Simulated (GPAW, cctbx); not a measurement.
# BN: does the functional change the density? PBE, LDA, RPBE and r²SCAN

BN (space group F4̄3m, No. 216), a = 3.624 Å. The same cell was run with PBE, LDA, RPBE and r²SCAN in GPAW, and the bars show how far three structure factors of the conventional cell lie from those by PBE. The geometry is the one relaxed with PBE. Core electrons are frozen as in free atoms, for r²SCAN as in those by PBE.

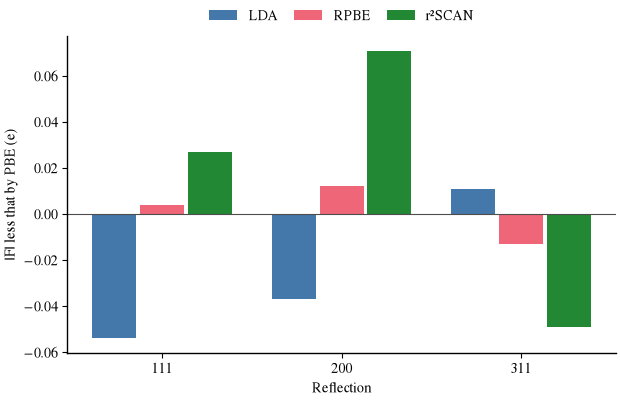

| functional | F(111) (e) | F(200) (e) | F(311) (e) |
| --- | --- | --- | --- |
| PBE | 19.878 | 5.925 | 10.209 |
| LDA | 19.824 | 5.888 | 10.220 |
| RPBE | 19.882 | 5.937 | 10.196 |
| r²SCAN | 19.905 | 5.996 | 10.160 |

The largest difference is 0.071 e, by r²SCAN on 200. For comparison, bonding itself changes |F| of 200 by 0.392 e with PBE, so the choice of functional is a small correction to it.

Values given without a source come from calculations.

What the underlying runs cost (BN), on shared hosts:

| program | run | level | atoms | k-mesh | cutoff | hardware | runs | wall time |
| --- | --- | --- | --- | --- | --- | --- | --- | --- |
| GPAW | SCF and density | PBE | 2 | 9×9×9 | 550 eV | 4 MPI ranks of Arm Neoverse V2 | 1 | 3.2 s |
| GPAW | SCF and density | LDA | 2 | 9×9×9 | 550 eV | 4 MPI ranks of Arm Neoverse V2 | 1 | 3.2 s |
| cctbx | structure factors | – | – | – | – | 1 thread of Arm Neoverse V2 | 3 | 0.23 to 0.25 s each |
| GPAW | SCF and density | RPBE | 2 | 9×9×9 | 550 eV | 4 MPI ranks of Arm Neoverse V2 | 1 | 3.3 s |
| GPAW | SCF and density | r2SCAN | 2 | 9×9×9 | 550 eV | 4 MPI ranks of Arm Neoverse V2 | 1 | 4.5 s |

Each time is that of one step. Some steps read the files of earlier runs, which need not all be listed here.
